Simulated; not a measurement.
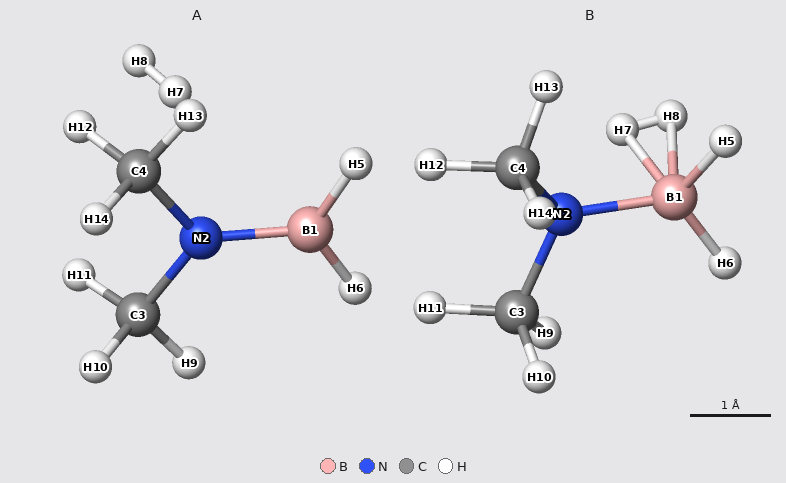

Two geometries of C₂H₁₀BN (started from a transition state, displaced along its imaginary mode), drawn at one scale. One is the start of a relaxation, the other its converged end. Style: ball-and-stick. Shown from a free direction.

Theory: RKS PBE0-D4/def2-TZVP. (force threshold 0.005 eV/Å; at most 200 steps)

Which geometry has the lower energy?

Answer. Structure A is the relaxed one. The atom that moves furthest after the best rigid fit is H8 (2.05 Å). By element the largest moves are H 2.05 Å, B 0.72 Å, N 0.61 Å, C 0.19 Å. Near-neighbour distances that change, for instance: B1–H8 1.542 → 3.871 Å, B1–H7 1.437 → 3.126 Å, H7–H8 0.667 → 0.747 Å, B1–N2 1.463 → 1.385 Å. Bonds break, among them: B1–H7 (1.44 → 3.13 Å). Bond angles that change, for instance: H5–B1–H6 115.2° → 122.1°, B1–N2–C3 117.5° → 123.5°, C3–N2–C4 116.7° → 113.1°. After 36 accepted moves (42 points after the start) the energy has fallen by 35.7 kcal/mol. The largest force component goes from 5.2 to 0.0023 eV/Å. The line search rejected the trial steps at points 13, 15, 18, 24, 25, 28 of the run, counted from 0.

Cost: a run of the PBE0-D4/def2-TZVP calculation behind this (14 atoms in its input) needed 1.7 min (wall time) on 4 threads of Arm Neoverse V1. The command was `dft run in.yaml --threads 4 --pin off --events-out ev --progress --plain --max-ram 9574MiB`. The host was shared, so the time is rough. The program was a development build.
